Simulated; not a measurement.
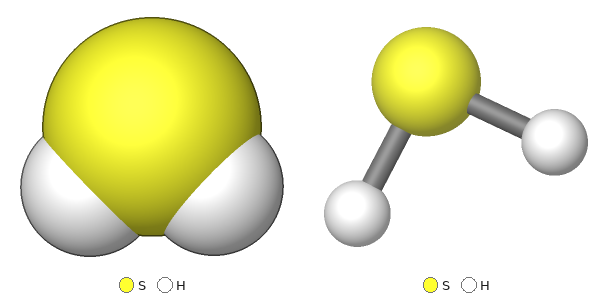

Both panels show the same species.

The computed structure is the end point of a PBE0-D4/def2-TZVP optimisation.

Identify the structure.

The molecule is H2S. The point group is C2v. Coordination: 1 S bent.

More results for the same structure follow; atom numbers are the same in all pictures, views and colours differ.

Electronic properties

Method: RKS PBE0-D4/def2-TZVPP.

Estimate the HOMO energy (Kohn–Sham orbital).

−7.49 eV.

Give the HOMO–LUMO gap at this level.

8.09 eV.

Charges

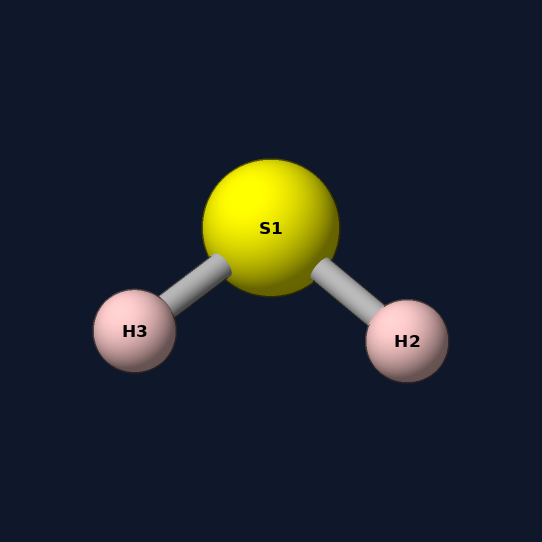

The questions are on Mulliken charges. Properties computed with RKS PBE0-D4/def2-TZVP.

List the Mulliken charges.

| atom | value (e) |
| --- | --- |
| S1 | −0.35 |
| H2 | 0.17 |
| H3 | 0.17 |

Vibrations

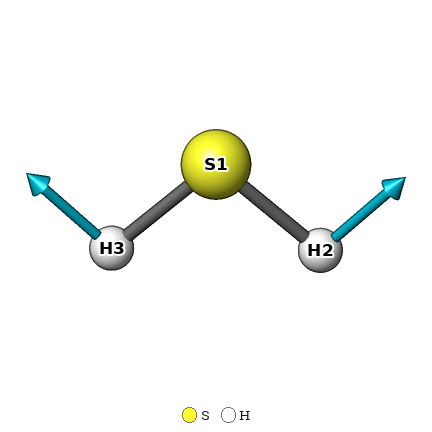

The arrows show one normal mode. Harmonic vibrations computed with RKS PBE0-D4/def2-TZVP at a stationary point of the same level.

What kind of motion is it?

Mostly H–S–H bending.

At what wavenumber does it lie?

1209 cm⁻¹; it is mode 1 of 3 counted from the lowest.

Mulliken values depend strongly on the basis set and can even reverse the polarity of a bond.

Wall times with 3 atoms in the input: PBE0-D4/def2-TZVPP, 0.2 s; PBE0-D4/def2-TZVP relaxation, 0.45 s; PBE0-D4/def2-TZVP vibrational analysis, 1.2 s. They ran on 4 threads of Arm Neoverse V2. Launch command: `dft run in.yaml --threads 4 --pin off --events-out ev --progress --plain --max-ram 9574MiB`. Each time covers all that its run computed. The hosts were shared, and the program was a development build.
